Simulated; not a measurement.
# Cs on W(110): change of the work function, part 3 of 4

How does Cs on the hollow site change the work function of W(110) as the layer fills?

Plane-wave DFT, PBE, built-in PAW.

So far, work function, upper face (eV): step 2 (the clean slab) 4.84; step 3 (37 atoms, coverage 0.111 ML, cell 3x3) 1.90.

## Step 4: Adsorbate added, k-mesh 6×6×1, coverage 0.25 ML

System of this step: CsW16 (Cs/W(110)). The cell holds 17 atoms: 16 W and 1 Cs. Cell: a = 5.473 Å, b = 5.473 Å, c = 28.595 Å, α = 90.0°, β = 90.0°, γ = 70.5°. Vacuum lies along c.

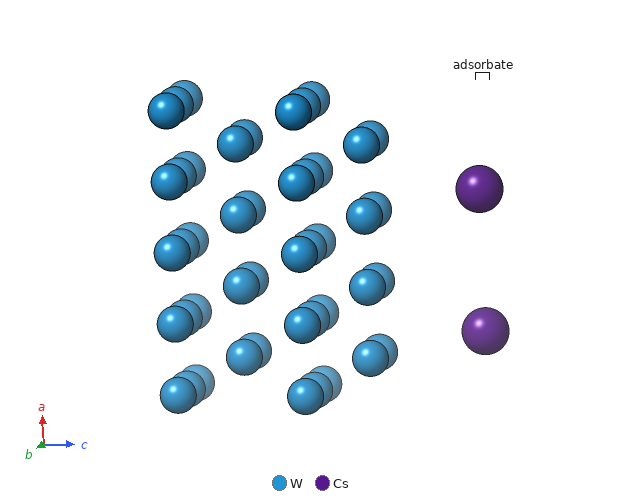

The cell of this step (tungsten blue, caesium purple). 2×1×1 cells are drawn. Some periodic images of atoms are drawn too.

Another coverage, to see how the dipoles act on each other as their distance changes.

File input.yaml:

```yaml
crystal:
  lattice:
    - [4.468914857, -3.16, 0.0]
    - [4.468914857, 3.16, 0.0]
    - [0.0, 0.0, 28.5949570273]
  atoms:
    - { symbol: W, position: [0.0, 0.0, 0.3147408122] }
    - { symbol: W, position: [0.25, 0.25, 0.3928824729] }
    - { symbol: W, position: [0.0, 0.0, 0.472348767] }
    - { symbol: W, position: [0.25, 0.25, 0.5490115465] }
    - { symbol: W, position: [0.0, 0.5, 0.3147408122] }
    - { symbol: W, position: [0.25, 0.75, 0.3928824729] }
    - { symbol: W, position: [0.0, 0.5, 0.472348767] }
    - { symbol: W, position: [0.25, 0.75, 0.5490115465] }
    - { symbol: W, position: [0.5, 0.0, 0.3147408122] }
    - { symbol: W, position: [0.75, 0.25, 0.3928824729] }
    - { symbol: W, position: [0.5, 0.0, 0.472348767] }
    - { symbol: W, position: [0.75, 0.25, 0.5490115465] }
    - { symbol: W, position: [0.5, 0.5, 0.3147408122] }
    - { symbol: W, position: [0.75, 0.75, 0.3928824729] }
    - { symbol: W, position: [0.5, 0.5, 0.472348767] }
    - { symbol: W, position: [0.75, 0.75, 0.5490115465] }
    - { symbol: Cs, position: [0.42, 0.42, 0.6852591878] }
kpoints:
  mp_grid: { grid: [6, 6, 1] }
hamiltonian:
  xc: pbe
scf:
  occupations: { method: fermi_dirac, width: 0.1 }
  convergence: { dr2_threshold: 1.0e-08 }
efield:
  axis: 3
  dipole_correction: true
  ramp_position: 0.97
  ramp_width: 0.06
relax:
  f_tol: 0.02
  max_steps: 60
  constraints: [{ sites: [0, 1, 4, 5, 8, 9, 12, 13] }]
output:
  dos: { projected: true, e_range: [-8, 4] }
  write_potential: true
  write_density: true
  volumetric_format: npy
  elf: true
```

On the command line:

```console
$ dft run input.yaml --threads 4 --pin off --max-ram 16384MiB --backend cpu --events-out ev --progress --plain --runs-dir out
```

Numbers of over 12 decimals in the logs are rounded to 6 here.

Output:

```text
[...]
Crystal: 17 atoms, lattice volume = 807.623 Å³
Basis set: ecut = 420 eV, 15759 PW (Γ), exchange–correlation on 80×80×384 points (8 copies of the dense FFT grid, shifted against one another)
Bands: 140, of which v1, the nominal top of the filled ones, is band 117 counted from 1 (116 counted from 0)
Symmetry: 2 space group operations
[...]
k-points: 13 of 36 (time reversal used)
[...]
SCF iter   1: F=—  HF=-171818.096155 eV  |F-HF|=—  |Δ(HF+E_count)|=         —  Δρ=9.83e-3  dr2=1.96e1  ethr=1.77e-3  p=0.602 e·Å  D=1.35e-1 V/Å  ΔV_dip=-3.86 eV  dr2_dipole=1.33e1  V_vac-E_F(+/−)=1.40/5.26 eV  ⟨swp⟩=11.5  Hψ=9913  notcnv=0
[...]
SCF iter  12: F=-171817.595781 eV  HF=-171817.595781 eV  |F-HF|=3.49e-9  |Δ(HF+E_count)|=   1.65e-8  Δρ=3.11e-7  dr2=2.59e-9  ethr=4.29e-12  p=0.455 e·Å  D=1.02e-1 V/Å  ΔV_dip=-2.91 eV  dr2_dipole=2.24e-10  V_vac-E_F(+/−)=1.99/4.90 eV  ⟨swp⟩=12.8  Hψ=13162  notcnv=0
SCF 1 converged in 12 iterations: F = -171817.595781 eV  dr2 = 2.59e-9
[...]
relax step   1: F+E_penalty+E_count = -171817.59578099 eV  Δ(F+E_penalty+E_count) = +0.000e0 eV  max|allowed force component| = 4.939e-1 eV/Å  Δτ_max = 0.0000 Å  (12 SCF iters, accepted)
[...]
SCF iter   9: F=-171817.625929 eV  HF=-171817.625929 eV  |F-HF|=5.73e-9  |Δ(HF+E_count)|=   1.02e-8  Δρ=4.78e-7  dr2=5.76e-9  ethr=4.29e-12  p=0.463 e·Å  D=1.04e-1 V/Å  ΔV_dip=-2.97 eV  dr2_dipole=2.24e-9  V_vac-E_F(+/−)=1.94/4.90 eV  ⟨swp⟩=13.2  Hψ=14279  notcnv=0
SCF 2 converged in 9 iterations: F = -171817.625929 eV  dr2 = 5.76e-9
[...]
relax step   2: F+E_penalty+E_count = -171817.62592859 eV  Δ(F+E_penalty+E_count) = -3.015e-2 eV  max|allowed force component| = 4.757e-1 eV/Å  Δτ_max = 0.0745 Å  (9 SCF iters, accepted)
SCF iter   1: F=—  HF=-171817.725715 eV  |F-HF|=—  |Δ(HF+E_count)|=         —  Δρ=1.74e-3  dr2=2.27e-1  ethr=1.21e-3  p=0.463 e·Å  D=1.04e-1 V/Å  ΔV_dip=-2.97 eV  dr2_dipole=1.19e-2  V_vac-E_F(+/−)=1.95/4.92 eV  ⟨swp⟩=4.2  Hψ=3561  notcnv=0
[...]
SCF iter  11: F=-171817.719211 eV  HF=-171817.719211 eV  |F-HF|=3.99e-9  |Δ(HF+E_count)|=   6.11e-9  Δρ=6.04e-7  dr2=8.37e-9  ethr=4.29e-12  p=0.485 e·Å  D=1.09e-1 V/Å  ΔV_dip=-3.11 eV  dr2_dipole=8.01e-11  V_vac-E_F(+/−)=1.79/4.90 eV  ⟨swp⟩=12.5  Hψ=13886  notcnv=0
SCF 3 converged in 11 iterations: F = -171817.719211 eV  dr2 = 8.37e-9
relax step   3: F+E_penalty+E_count = -171817.71921051 eV  Δ(F+E_penalty+E_count) = -9.328e-2 eV  max|allowed force component| = 3.322e-1 eV/Å  Δτ_max = 0.1952 Å  (11 SCF iters, accepted)
[... from here on, the SCF cycles and remarks between the steps are left out ...]
relax step   4: F+E_penalty+E_count = -171817.76377310 eV  Δ(F+E_penalty+E_count) = -4.456e-2 eV  max|allowed force component| = 1.142e-1 eV/Å  Δτ_max = 0.1930 Å  (10 SCF iters, accepted)
relax step   5: F+E_penalty+E_count = -171817.76645890 eV  Δ(F+E_penalty+E_count) = -2.686e-3 eV  max|allowed force component| = 8.840e-2 eV/Å  Δτ_max = 0.1075 Å  (10 SCF iters, accepted)
relax step   6: F+E_penalty+E_count = -171817.76984214 eV  Δ(F+E_penalty+E_count) = -3.383e-3 eV  max|allowed force component| = 1.211e-2 eV/Å  Δτ_max = 0.1000 Å  (9 SCF iters, accepted)
relax step   7: F+E_penalty+E_count = -171817.77026680 eV  Δ(F+E_penalty+E_count) = -4.247e-4 eV  max|allowed force component| = 1.527e-2 eV/Å  Δτ_max = 0.0482 Å  (8 SCF iters, accepted)
relax step   8: F+E_penalty+E_count = -171817.77195949 eV  Δ(F+E_penalty+E_count) = -1.693e-3 eV  max|allowed force component| = 3.516e-2 eV/Å  Δτ_max = 0.1951 Å  (8 SCF iters, accepted)
relax step   9: F+E_penalty+E_count = -171817.77340566 eV  Δ(F+E_penalty+E_count) = -1.446e-3 eV  max|allowed force component| = 2.034e-2 eV/Å  Δτ_max = 0.1950 Å  (8 SCF iters, accepted)
relax step  10: F+E_penalty+E_count = -171817.77379528 eV  Δ(F+E_penalty+E_count) = -3.896e-4 eV  max|allowed force component| = 3.172e-2 eV/Å  Δτ_max = 0.1956 Å  (8 SCF iters, accepted)
relax step  11: F+E_penalty+E_count = -171817.77401385 eV  Δ(F+E_penalty+E_count) = -2.186e-4 eV  max|allowed force component| = 7.640e-3 eV/Å  Δτ_max = 0.0212 Å  (7 SCF iters, accepted)
SCF iter   1: F=—  HF=-171817.773208 eV  |F-HF|=—  |Δ(HF+E_count)|=         —  Δρ=1.04e-4  dr2=1.67e-4  ethr=1.84e-6  p=0.517 e·Å  D=1.16e-1 V/Å  ΔV_dip=-3.31 eV  dr2_dipole=3.42e-5  V_vac-E_F(+/−)=1.59/4.90 eV  ⟨swp⟩=3.6  Hψ=3484  notcnv=0
[...]
SCF iter   6: F=-171817.774039 eV  HF=-171817.774039 eV  |F-HF|=1.48e-9  |Δ(HF+E_count)|=  4.37e-10  Δρ=5.73e-7  dr2=6.28e-9  ethr=4.29e-12  p=0.516 e·Å  D=1.16e-1 V/Å  ΔV_dip=-3.31 eV  dr2_dipole=2.21e-9  V_vac-E_F(+/−)=1.59/4.90 eV  ⟨swp⟩=13.2  Hψ=14651  notcnv=0
SCF 12 converged in 6 iterations: F = -171817.774039 eV  dr2 = 6.28e-9
relax step  12: F+E_penalty+E_count = -171817.77403868 eV  Δ(F+E_penalty+E_count) = -2.483e-5 eV  max|allowed force component| = 1.333e-3 eV/Å  Δτ_max = 0.0276 Å  (6 SCF iters, accepted)
[...]
SCF converged after 6 iterations
Free energy (F): -171817.774039 eV
[...]
Internal energy: -171817.355587 eV  (E = F + TS)
E sigma→0 (E₀):  -171817.564813 eV
Entropy (-TS):   -0.418451 eV (-24.615 meV/atom)
Fermi energy:    5.612665 eV
Dipole field:    D = 0.115753 V/Å  (p = 0.516630 e·Å, saw-weighted, corrected)
Work function:   Φ+ = 1.5925 eV   Φ− = 4.9025 eV
[...]
--- Forces (eV/Å), atoms counted from 1 ---
  atom   1  W      0.00000564     0.00000000     0.36997312
  atom   2  W     -0.00031174     0.00000000    -0.34603561
  atom   3  W      0.00032236    -0.00000000     0.00081883
  atom   4  W      0.00083041     0.00000000     0.00035077
  atom   5  W     -0.00000248     0.00000799     0.35616964
  atom   6  W      0.00040601    -0.02094121    -0.38040283
  atom   7  W     -0.00026742     0.00027015     0.00003484
  atom   8  W     -0.00133279     0.00007599    -0.00069909
  atom   9  W     -0.00000248    -0.00000799     0.35616964
  atom  10  W      0.00040601     0.02094121    -0.38040283
  atom  11  W     -0.00026742    -0.00027015     0.00003484
  atom  12  W     -0.00133279    -0.00007599    -0.00069909
  atom  13  W     -0.00001193     0.00000000     0.37058086
  atom  14  W      0.00098860    -0.00000000    -0.34605573
  atom  15  W      0.00026008    -0.00000000    -0.00012352
  atom  16  W      0.00021274    -0.00000000     0.00033499
  atom  17  Cs     0.00009588    -0.00000000    -0.00011810
  max |Σ_I F_I| component: 6.93e-5 eV/Å
--- Band table (eV; the first three rows and the last of 13) ---
  k-point 0: bands = [... 113 lower, 6.1463, 6.1605, 6.2094, 6.2948, 6.3209, 6.4733, 6.6585, 6.7454, ... 19 higher]
  k-point 1: bands = [... 113 lower, 5.6247, 5.7956, 5.8794, 5.9610, 6.0753, 6.6438, 6.6955, 6.7914, ... 19 higher]
  k-point 2: bands = [... 113 lower, 5.1532, 5.1881, 5.5285, 5.5901, 5.8327, 6.0519, 6.1719, 6.3046, ... 19 higher]
  k-point 12: bands = [... 113 lower, 4.8314, 4.8547, 4.8955, 5.0682, 5.0743, 5.2278, 5.2392, 5.6914, ... 19 higher]
--- Relaxed structure (12 steps of the walk, 12 accepted, 0 SCFs on fresh bases) ---
  F+E_penalty+E_count = -171817.77403868 eV   max|allowed force component| = 1.333e-3 eV/Å
  atoms:
    - { symbol: W, position: [0.0, 0.0, 0.3147408122] }
    - { symbol: W, position: [0.250000, 0.250000, 0.3928824729] }
    - { symbol: W, position: [9.394606597691889e-6, 9.394606597691885e-6, 0.472171] }
    - { symbol: W, position: [0.250792, 0.250792, 0.549604] }
    - { symbol: W, position: [-8.326672684688674e-17, 0.5, 0.3147408122] }
    - { symbol: W, position: [0.250000, 0.75, 0.3928824729] }
    - { symbol: W, position: [1.4821997064595749e-5, 0.500015, 0.472132] }
    - { symbol: W, position: [0.248150, 0.751918, 0.549076] }
    - { symbol: W, position: [0.5, -8.326672684688674e-17, 0.3147408122] }
    - { symbol: W, position: [0.75, 0.250000, 0.3928824729] }
    - { symbol: W, position: [0.500015, 1.4821997064595749e-5, 0.472132] }
    - { symbol: W, position: [0.751918, 0.248150, 0.549076] }
    - { symbol: W, position: [0.500000, 0.500000, 0.3147408122] }
    - { symbol: W, position: [0.750000, 0.750000, 0.3928824729] }
    - { symbol: W, position: [0.500013, 0.500013, 0.472173] }
    - { symbol: W, position: [0.749246, 0.749246, 0.549609] }
    - { symbol: Cs, position: [0.499609, 0.499609, 0.666572] }
```

Run time: 9.6 min. Hardware: 4 threads of Arm Neoverse V1, shared host; peak memory 3.1 GiB.

Relaxation path:

| step | energy less that of the first step (eV) | largest force component (eV/Å) |
| --- | --- | --- |
| 1 | 0.0000 | 0.4939 |
| 2 | -0.0301 | 0.4757 |
| 3 | -0.1234 | 0.3322 |
| 4 | -0.1680 | 0.1142 |
| 5 | -0.1707 | 0.0884 |
| 6 | -0.1741 | 0.0121 |
| 7 | -0.1745 | 0.0153 |
| 8 | -0.1762 | 0.0352 |
| 9 | -0.1776 | 0.0203 |
| 10 | -0.1780 | 0.0317 |
| 11 | -0.1782 | 0.0076 |
| 12 | -0.1783 | 0.0013 |

The run keeps the 2 symmetry operations that it works with, so distortions that break them were not tested.

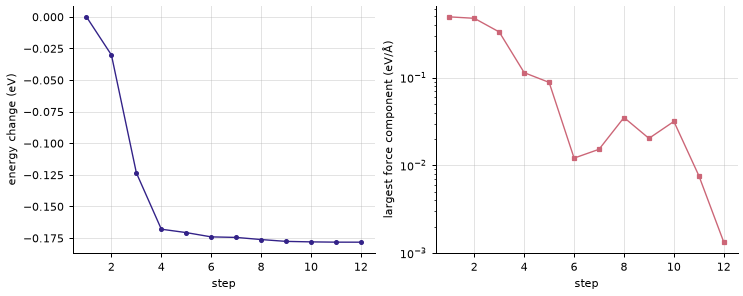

Energy and largest force along the relaxation.

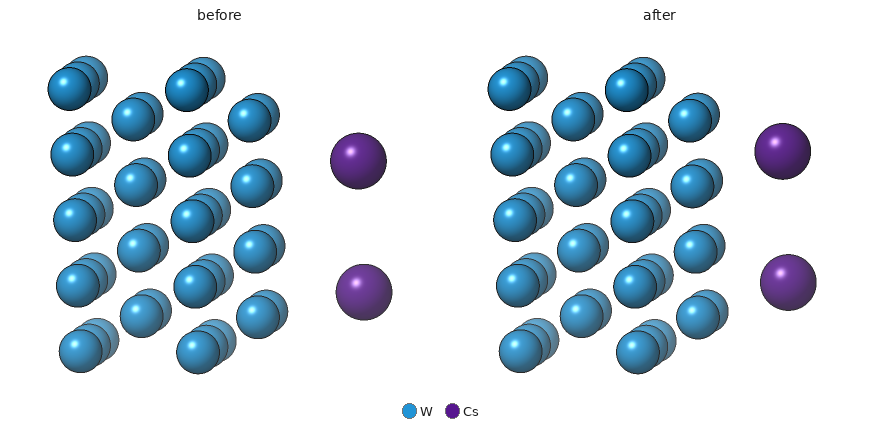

The structure before and after the relaxation, drawn at the same scale.

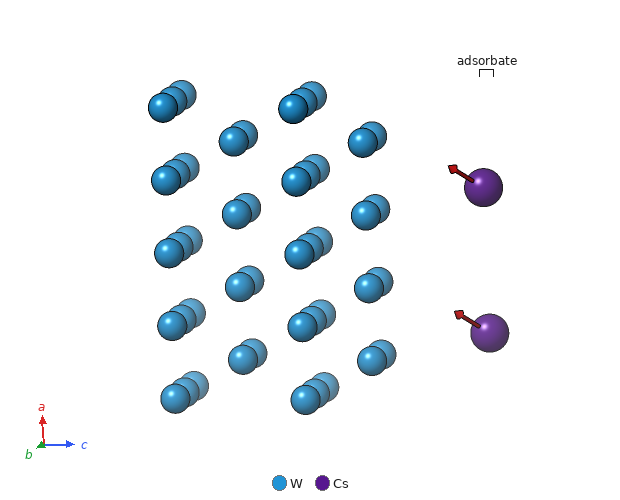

Displacements in the relaxation, exaggerated; the longest in the cell stands for 0.89 Å. 2×1×1 cells are drawn. Some periodic images of atoms are drawn too.

The atoms that moved most (Å):

| atom | dx | dy | dz | length |
| --- | --- | --- | --- | --- |
| Cs17 | 0.712 | 0.000 | -0.534 | 0.890 |
| W16 | -0.007 | 0.000 | 0.017 | 0.018 |
| W4 | 0.007 | 0.000 | 0.017 | 0.018 |
| W8 | 0.000 | 0.012 | 0.002 | 0.012 |
| W12 | 0.000 | -0.012 | 0.002 | 0.012 |
| W7 | 0.000 | 0.000 | -0.006 | 0.006 |
| W11 | 0.000 | 0.000 | -0.006 | 0.006 |
| W3 | 0.000 | 0.000 | -0.005 | 0.005 |

Final coordinates:

```cif
data_structure
_symmetry_space_group_name_H-M 'P 1'
_symmetry_Int_Tables_number 1
_cell_length_a 5.4733
_cell_length_b 5.4733
_cell_length_c 28.5950
_cell_angle_alpha 90.000
_cell_angle_beta 90.000
_cell_angle_gamma 70.529
_cell_volume 807.62
loop_
_atom_site_label
_atom_site_type_symbol
_atom_site_fract_x
_atom_site_fract_y
_atom_site_fract_z
_atom_site_occupancy
W1 W 0.00000 0.00000 0.31474 1
W2 W 0.25000 0.25000 0.39288 1
W3 W 0.00001 0.00001 0.47217 1
W4 W 0.25079 0.25079 0.54960 1
W5 W 0.00000 0.50000 0.31474 1
W6 W 0.25000 0.75000 0.39288 1
W7 W 0.00001 0.50001 0.47213 1
W8 W 0.24815 0.75192 0.54908 1
W9 W 0.50000 0.00000 0.31474 1
W10 W 0.75000 0.25000 0.39288 1
W11 W 0.50001 0.00001 0.47213 1
W12 W 0.75192 0.24815 0.54908 1
W13 W 0.50000 0.50000 0.31474 1
W14 W 0.75000 0.75000 0.39288 1
W15 W 0.50001 0.50001 0.47217 1
W16 W 0.74925 0.74925 0.54961 1
Cs17 Cs 0.49961 0.49961 0.66657 1
```

This step gave:

```
energy at zero smearing        : -171817.5648 eV
work function, upper face      : 1.592 eV
work function, lower face      : 4.903 eV
dipole along the normal        : 0.5166 e·Å
step between the vacuum levels : -3.310 eV
```

Running mean over 2.234 Å of the planar mean; the ramp of the sawtooth is left out. Electron's electrostatic potential energy less the Fermi level against z:

| z (Å) | electron's electrostatic potential energy less the Fermi level (eV) |
| --- | --- |
| 4 | 4.90 |
| 6 | 4.76 |
| 8 | -5.75 |
| 10 | -12.6 |
| 12 | -12.5 |
| 14 | -12.8 |
| 16 | -11.5 |
| 18 | 0.377 |
| 20 | -1.04 |
| 22 | 1.38 |
| 24 | 1.57 |

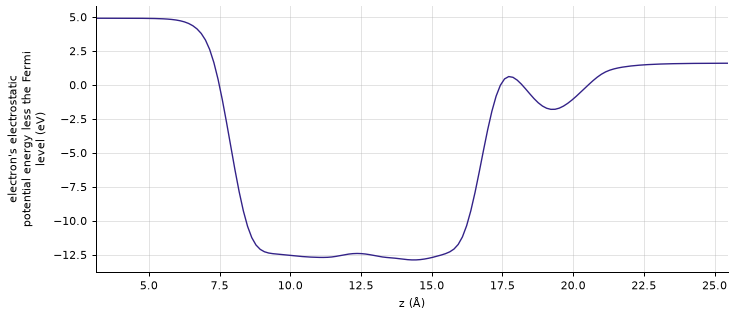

Electron's electrostatic potential energy less the Fermi level against z.

(Continued in part 4 of 4.)

[Logs are printed without paths, hosts, clocks, repeated set-up lines and the standing remarks that a program may print on its own settings, such as how far it seeks lower states.]

[Hosts, paths, dates, database ids (printed as entryN), source tags and the programs' standing remarks are cut or masked in the printed files.]

[Maps of the electrostatic potential energy from the program leave out the sawtooth potential of an applied field or a dipole correction, so their vacuum need not be flat; planar profiles and work functions include it.]
